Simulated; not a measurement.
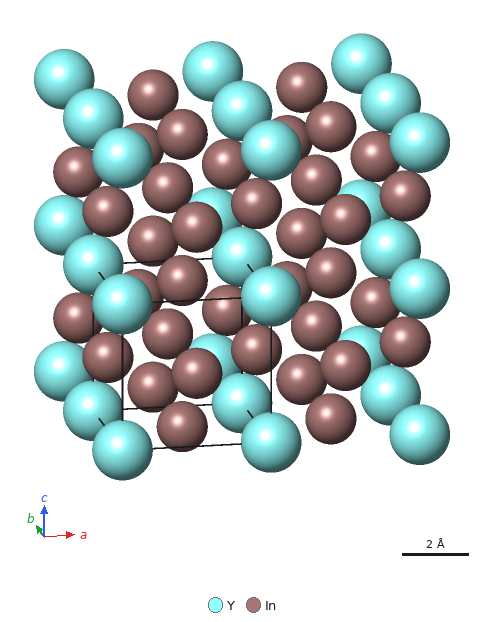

The structure (spheres-only view of the cell of the calculation, repeated 2 × 2 × 2, seen slightly off an axis).

# YIn3: single-point calculation

- system: YIn3 (4 atoms in the cell)
- method: DFT PBE, scalar-relativistic, plane waves, PAW, no spin polarisation

### The program's output
```
Engine: dft, aarch64-unknown-linux-gnu
Pseudopotentials: kind: paw
Pseudopotential: Y, paw, valence charge 11, recommended cutoff 420 eV (normal), Y.paw
Pseudopotential: In, paw, valence charge 13, recommended cutoff 420 eV (normal), In.paw
Functional definition: PBE
  parameter kappa = 0.804
  parameter beta = 0.06672455060314922
  exchange = pbe_x(kappa = kappa, mu = beta*pi^2/3)
  correlation = pbe_c(beta = beta)
Crystal: 4 atoms, lattice volume = 97.336 Å³
Basis set: ecut = 420 eV, 1935 PW (Γ), exchange–correlation on 64×64×64 points (8 copies of the dense FFT grid, shifted against one another)
Bands: 30, of which v1, the nominal top of the filled ones, is band 25 counted from 1 (24 counted from 0)
Symmetry: 48 space group operations
Space group: Pm-3m (ITA 221), of the structure as read, at distance tolerance 4.6e-5 Å
k-points: 35 of 512
Non-local potential: Y, projectors of the file, l = 0: 3, l = 1: 2, l = 2: 2, l = 3: 1
Non-local potential: In, projectors of the file, l = 0: 2, l = 1: 2, l = 2: 2, l = 3: 2
PAW form: soft (Blöchl's): semilocal exchange-correlation on the pseudo side does not see the compensation charge
PAW one-centre angular grid: Y, 590 points (default); XC on 64 Gauss nodes
PAW one-centre angular grid: In, 590 points (default); XC on 64 Gauss nodes
Initial density: superposition of atomic densities (neutral atoms: chi_scale 0, normalization atom), corrected by the library's trained network
Initial wavefunctions: pseudopotential atomic-orbital guess
Functional: x = pbe(κ = 0.804, μ = 0.2195149727645171), c = pbe(β = 0.06672455060314922)
SCF iter   1: F=—  HF=-20643.931086 eV  |F-HF|=—  |Δ(HF+E_count)|=         —  Δρ=2.56e-3  dr2=2.34e-2  ethr=1.77e-3  ⟨swp⟩=6.2  Hψ=4271  notcnv=0
preconditioner: auto → Kerker (q_TF=auto, 2.442 Å⁻¹)  [metal: Δε(μ)=0.049 eV  Ē_g=14.884 eV  σ=0.050 eV  W_gap=0.48  n_scr=26 (ndim 8)  ℏωp=26.1 eV  f_vac=0.000  D(μ)=1.51/eV (n_scr^D=6)]
SCF iter   2: F=—  HF=-20643.928100 eV  |F-HF|=—  |Δ(HF+E_count)|=   2.99e-3  Δρ=1.77e-3  dr2=1.10e-2  ethr=4.69e-5  ⟨swp⟩=1.1  Hψ=1335  notcnv=0
SCF iter   3: F=—  HF=-20643.924990 eV  |F-HF|=—  |Δ(HF+E_count)|=   3.11e-3  Δρ=4.03e-4  dr2=3.97e-4  ethr=2.19e-5  ⟨swp⟩=2.0  Hψ=1242  notcnv=0  defer=2
SCF iter   4: F=—  HF=-20643.924897 eV  |F-HF|=—  |Δ(HF+E_count)|=   9.30e-5  Δρ=1.02e-4  dr2=1.33e-5  ethr=7.94e-7  ⟨swp⟩=2.0  Hψ=1238  notcnv=0  defer=2
SCF iter   5: F=—  HF=-20643.924885 eV  |F-HF|=—  |Δ(HF+E_count)|=   1.24e-5  Δρ=3.18e-5  dr2=1.08e-6  ethr=2.65e-8  ⟨swp⟩=2.0  Hψ=1761  notcnv=0  defer=4
SCF iter   6: F=-20643.924885 eV  HF=-20643.924885 eV  |F-HF|=2.05e-8  |Δ(HF+E_count)|=   3.87e-7  Δρ=7.58e-6  dr2=7.08e-8  ethr=2.00e-10  ⟨swp⟩=8.1  Hψ=4666  notcnv=0
SCF 1 converged in 6 iterations: F = -20643.924885 eV  dr2 = 7.08e-8
  greatest PAW one-centre occupation: 0.992 electrons in one spin orbital (limit 2), on the Y atom at site 0 (counted from 0), in its partial waves of l = 0
SCF converged after 6 iterations
Free energy (F): -20643.924885 eV
Harris-Foulkes:  -20643.924885 eV  (|F-HF|=2.05e-8)
Internal energy: -20643.922472 eV  (E = F + TS)
E sigma→0 (E₀):  -20643.923679 eV
Entropy (-TS):   -0.002413 eV (-0.603 meV/atom)
Fermi energy:    11.817706 eV
--- Per-component energies (eV) ---
  E_band       = -108.857106
  E_kinetic    = 1035.816808
  E_local      = -3612.642324  (includes V_loc(G=0)·N_el)
  E_nonlocal   = 1148.006111
  E_hartree    = 1389.153753
  E_xc         = -822.908915
  E_vxc        = -501.756257  (∫ρ·V_xc dr)
  E_paw        = -15285.679868  (= ΣΔE_a)
  E_vpaw       = -956.582427  (= ΣTr[D̂ρ^β])
  E_aug_tail   = 0.000082  (compensation charges beyond the density's cutoff)
  E_ewald      = -4495.668119
  E_smearing   = -0.002413  (= −TS)
  E_closure    = 0.000000  (closes the sum)
  Σ components = -20643.924885   (vs F -20643.924885, Δ=0.00e0)
--- Forces (eV/Å), atoms counted from 1 ---
  atom   1  Y      0.00000000    -0.00000000     0.00000000
  atom   2  In     0.00000000    -0.00000000     0.00000000
  atom   3  In     0.00000000    -0.00000000     0.00000000
  atom   4  In     0.00000000    -0.00000000     0.00000000
  max |Σ_I F_I| component: 5.75e-29 eV/Å
--- Stress (GPa, compression-positive) ---
        2.022198       0.000000       0.000000
        0.000000       2.022198       0.000000
        0.000000       0.000000       2.022198
  P = ⅓ Tr σ = 2.0222 GPa (20.222 kbar)
--- Band table (eV; the first three rows and the last of 35) ---
  k-point 0: bands = ["-30.9181", "-10.9557", "-10.9557", "-10.9557", "-2.9973", "-2.9912", "-2.9912", "-2.9912", "-2.7973", "-2.7973", "-2.6467", "-2.6467", "-2.6467", "-2.5562", "-2.5562", "-2.3949", "-2.3723", "-2.3723", "-2.3723", "2.4949", "8.9860", "8.9860", "10.2427", "10.2427", "10.2427", "13.8770", "13.8770", "13.8770", "14.5857", "15.4484"]
  k-point 1: bands = ["-30.9180", "-10.9615", "-10.9561", "-10.9561", "-2.9865", "-2.9807", "-2.9705", "-2.9705", "-2.7921", "-2.7824", "-2.6513", "-2.6439", "-2.6439", "-2.5680", "-2.5558", "-2.4063", "-2.3974", "-2.3974", "-2.3723", "2.6214", "8.1322", "9.0832", "10.2733", "10.2733", "10.9088", "13.6279", "13.6279", "13.8840", "14.0960", "14.9395"]
  k-point 2: bands = ["-30.9176", "-10.9756", "-10.9570", "-10.9570", "-2.9745", "-2.9355", "-2.9112", "-2.9112", "-2.7791", "-2.7418", "-2.6631", "-2.6381", "-2.6381", "-2.6025", "-2.5552", "-2.4666", "-2.4666", "-2.4381", "-2.3723", "2.9958", "6.8515", "9.3775", "10.3337", "10.3337", "11.8028", "12.7382", "13.3220", "13.3220", "13.9012", "15.2625"]
  k-point 34: bands = ["-30.9158", "-10.9795", "-10.9795", "-10.9795", "-2.8696", "-2.8696", "-2.8696", "-2.8694", "-2.7893", "-2.7893", "-2.7893", "-2.6224", "-2.6224", "-2.6224", "-2.5905", "-2.5905", "-2.4029", "-2.4029", "-2.4029", "6.8754", "6.8754", "6.8754", "8.0998", "9.4311", "9.4311", "9.4311", "13.7619", "14.8002", "14.8003", "16.1164"]
```

The run was set up as follows.

### Input
```yaml
crystal:
  lattice:
    - [4.6, 0.0, 0.0]
    - [0.0, 4.6, 0.0]
    - [0.0, 0.0, 4.6]
  atoms:
    - { symbol: "Y", position: [0.0, 0.0, 0.0] }
    - { symbol: In, position: [0.0, 0.5, 0.5] }
    - { symbol: In, position: [0.5, 0.5, 0.0] }
    - { symbol: In, position: [0.5, 0.0, 0.5] }
basis:
  ecutwfc: 420
  ecutrho_ratio: 4
kpoints:
  mp_grid: { grid: [8, 8, 8] }
hamiltonian:
  xc: pbe
scf:
  occupations: { method: gaussian, width: 0.05 }
output:
  forces: true
  stress: true
  eigenvalues: true
```

Launch command:
```bash
dft run input.yaml --threads 8 --pin off --max-ram 15360MiB --backend cpu --events-out ev --progress --plain --runs-dir out
```

### Results in brief

- outcome: converged
- space group (tolerance 0.01 Å): Pm-3m (221)
- electrons treated: 50
- free energy: −20643.9249 eV
- Fermi energy: 11.818 eV
- gap on the k-point mesh: none (metallic)
- pressure: 2.02 GPa
- largest force (length of the vector): under 0.001 eV/Å
- hardware: 8 threads of Arm Neoverse V1, 24 GiB of memory available, shared host
- wall time: 0.94 s (CPU time 6 s)
- peak memory: 0.52 GiB
